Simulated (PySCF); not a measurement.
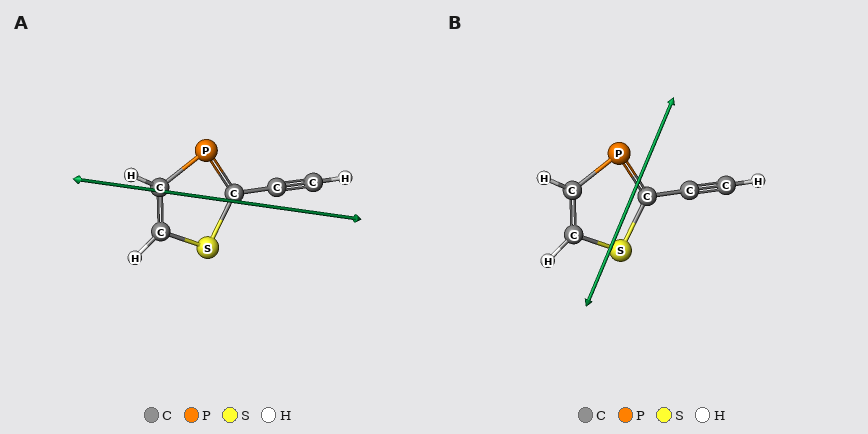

The double arrows show the directions of two transition dipoles from the ground state (lengths mean nothing). The geometry was computed by an optimisation with GFN2-xTB. No frequency run is at hand to confirm it as a minimum. Level of theory: TDDFT CAM-B3LYP/def2-SVPD, vertical, gas phase, core orbitals frozen in the response (PySCF 2.14.0).

One belongs to singlet state 1 and one to singlet state 7. Which is which?

A: state 1, 4.23 eV (293 nm), oscillator strength 0.20, mainly HOMO → LUMO (weight 0.93).
B: state 7, 6.07 eV (204 nm), oscillator strength 0.14, mainly HOMO → LUMO+2 (weight 0.78).

The geometry is semi-empirical. Around P such bond lengths and angles can be off by a tenth of an ångström or more and by several degrees, and values that hang on the shape move with them.

The TDDFT CAM-B3LYP/def2-SVPD run behind this (10 atoms in its input) took 31 s of wall time on one thread of Intel Xeon Platinum 8259CL, with a peak memory of 0.75 GiB. The host was shared with other jobs, which can slow a run.
